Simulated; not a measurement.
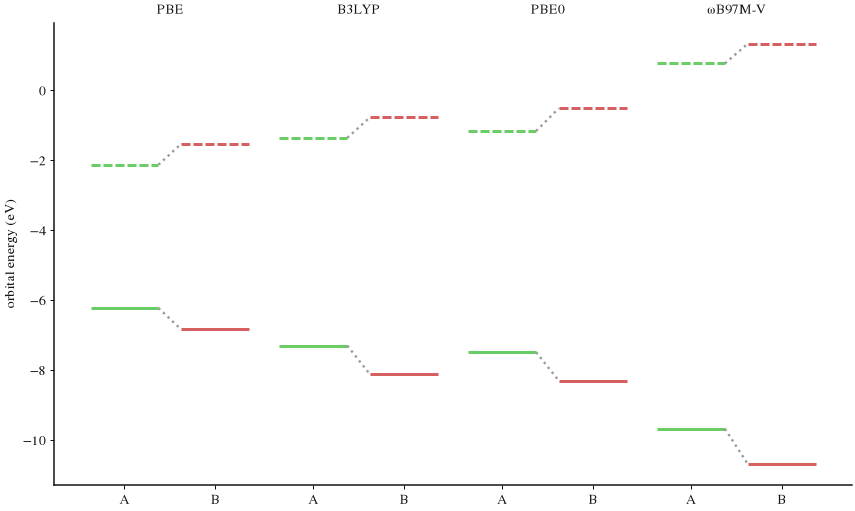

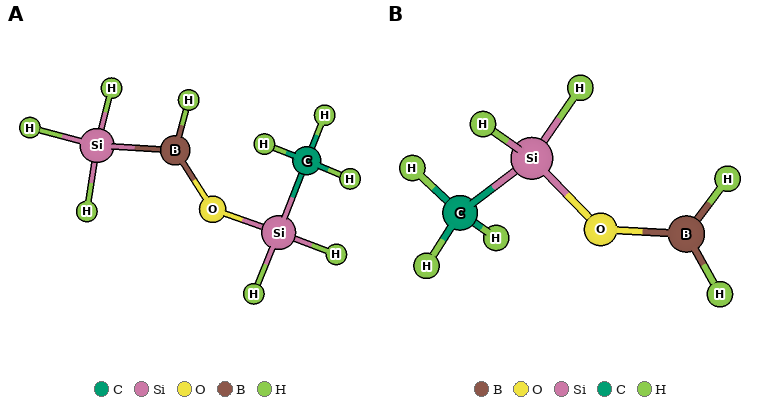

One change: A, CH₉BOSi₂ (SMILES C[SiH2]OB[SiH3]), becomes B, CH₇BOSi (SMILES BO[SiH2]C). SiH₃ on B is replaced by H. HOMO (solid) and LUMO (dashed) computed in def2-TZVPP at PBE0-D4/def2-TZVP geometries, both minima by their frequencies, gas phase. Empty levels above zero depend strongly on the basis.

What does the change do to HOMO and LUMO?

PBE: the HOMO falls by 0.61 eV, the LUMO rises by 0.60 eV, and the separation goes from 4.10 to 5.31 eV. B3LYP: the HOMO falls by 0.82 eV, the LUMO rises by 0.59 eV, and the separation goes from 5.94 to 7.35 eV. PBE0: the HOMO falls by 0.82 eV, the LUMO rises by 0.65 eV, and the separation goes from 6.33 to 7.79 eV. ωB97M-V: the HOMO falls by 1.00 eV, the LUMO rises by 0.56 eV, and the separation goes from 10.45 to 12.01 eV.

Do the functionals agree on the effect?

They agree on the direction for both levels; the HOMO shift lies between −1.00 and −0.61 eV and the LUMO shift between 0.56 and 0.65 eV, while the separations themselves differ by up to 6.7 eV between functionals.

Known limits of this run: one conformer of each flexible molecule.
